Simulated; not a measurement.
System: CH₂Cl₃Ta (Ta(CH2)Cl3).

Input

```
crystal:
  periodic: [false, false, false]
  atoms:
    - {symbol: Ta, position_ang: [0.034647, 0.062878, -0.721956]}
    - {symbol: C, position_ang: [0.023010, 0.033953, 1.188419]}
    - {symbol: H, position_ang: [-0.805531, 0.448792, 1.786001]}
    - {symbol: H, position_ang: [0.804656, -0.467769, 1.782538]}
    - {symbol: Cl, position_ang: [2.237204, -0.099297, -1.338031]}
    - {symbol: Cl, position_ang: [-1.218706, 1.884655, -1.328824]}
    - {symbol: Cl, position_ang: [-1.075280, -1.863221, -1.368136]}
basis:
  gaussian: {orbitals: def2-TZVP, initial_orbitals: start.molden}
hamiltonian: {xc: pbe0, dispersion: d4}
scf: {omitted_lower_state_checks: [starts]}
output: {orbitals: {seedname: orbitals}}
```

Launched as:

```sh
dft run in.yaml --threads 4 --pin off --events-out ev --progress --plain --max-ram 3916MiB
```

Geometry: r2SCAN-D4/def2-SVP; core potentials replace the inner electrons of Ta.

Method: RKS PBE0-D4/def2-TZVP.

Q: Predict the electron density and electron localisation function between the atoms.

A: Ta–Cl (2.29 Å): ρ at the midpoint is about 0.7 e/Å³; the ELF peaks at about 0.85 in the valence shell of Cl, 0.8 Å from its nucleus, and is about 0.40 at the midpoint.

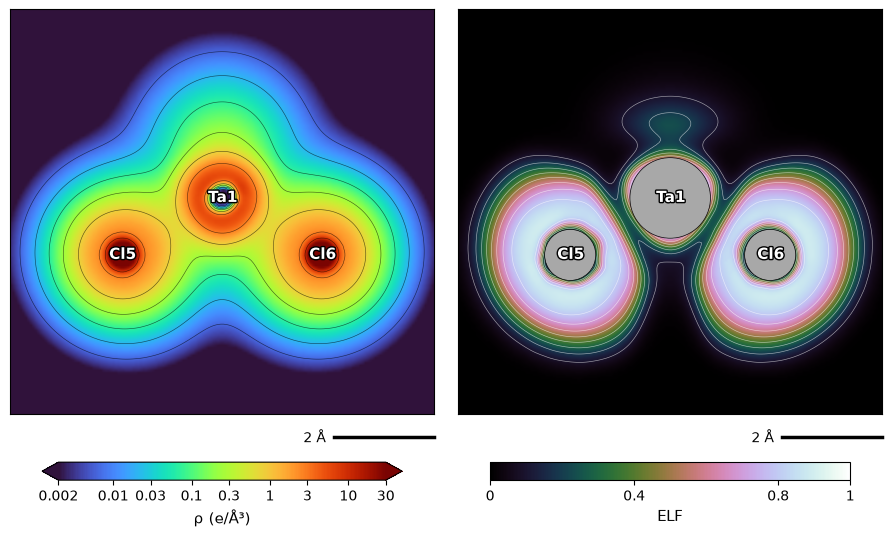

Computed electron density and electron localisation function on the plane of atoms Cl5, Ta1 and Cl6, in this order. Grey discs cover the atomic cores in the ELF map. 

Cost: the PBE0-D4/def2-TZVP single point behind this (7 atoms in its input) took 3.6 s of wall time on 4 threads of Arm Neoverse V1. The host was shared, so the time is rough. The program was a development build.
